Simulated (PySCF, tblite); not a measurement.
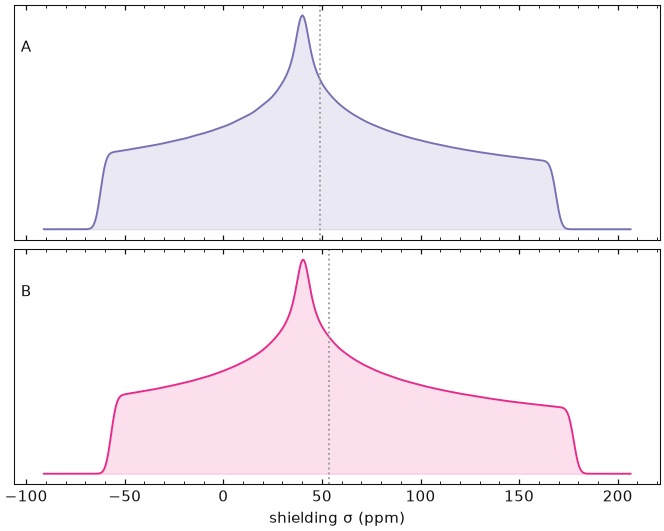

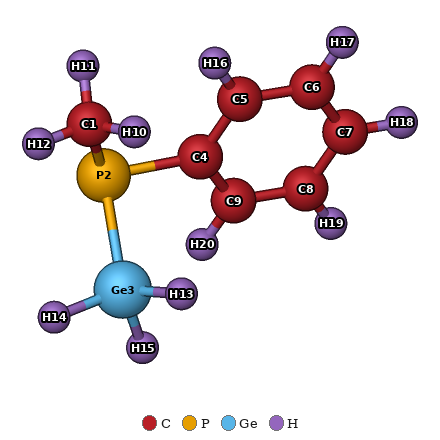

Static powder patterns (¹³C) from GIAO shielding tensors of C₇H₁₁GeP, SMILES C[P]([GeH3])c1ccccc1, singlet, PBE0/pcSseg-1, PySCF 2.14.0, at a GFN2-xTB geometry (a minimum by its frequencies); absolute shielding, one fixed geometry of the isolated molecule without any motion, no dipolar terms. The dotted line is the isotropic value; skew is 3(σiso − σ22)/span.

Question: The patterns belong to C9 and C8, from the top. Give the principal values, span and skew.

Answer: C9: σ11, σ22, σ33 = −62, 40, 169 ppm, isotropic 49, span 231 ppm, skew 0.11; C8: σ11, σ22, σ33 = −57, 40, 178 ppm, isotropic 54, span 235 ppm, skew 0.17.

Note: the tight-binding geometry is rougher than a DFT one and adds to the error; relativity, spin-orbit coupling included, is left out, which matters for Ge nuclei and their neighbours; one conformer of a flexible molecule.

One of the runs behind this, the PBE0/pcSseg-1 NMR shielding run (20 atoms in its input), took 1.7 min of wall time on one thread (processor not recorded).
